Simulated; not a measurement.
# Into the barrier: Mo/AlN/TaN

The density of states of Mo/AlN/TaN, layer by layer along the current (PBE). Dotted lines bound the barrier, the dashed one is the Fermi level; the scale's end colour stands for higher values too. The parts are Mo bcc (001), AlN zinc blende (001) and TaN rock salt (001). To fit on one net, parts of the stack are strained in the plane by up to 1.2 %. Spin–orbit coupling is left out. The stack stands between vacuum, so its outermost layers are free surfaces.

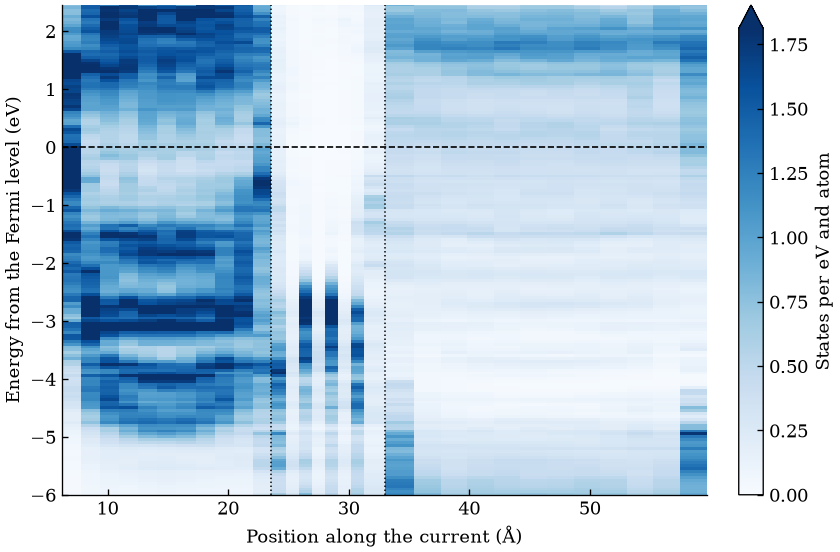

Within 0.15 eV of the Fermi level the layers inside the left electrode have about 0.60 states per eV and atom and those inside the right one about 0.47; the barrier's first layer has 0.16 (N), its last one 0.12 (Al), and those between them 0.0030 to 0.030 (Al) and 0.0051 to 0.028 (N). States of a metal reach a little way into an insulator beside it; here few of them are left in the middle. Only some of the empty bands were computed, so the map stops below the last of them and may lack states near its top.

Run time: 9.2 min on 4 threads of Arm Neoverse V2, shared host (SCF, transmission and DOS, PBE, Ta12Al4Mo11N16, 43 atoms, k-mesh 8×8×1, cutoff 420 eV).
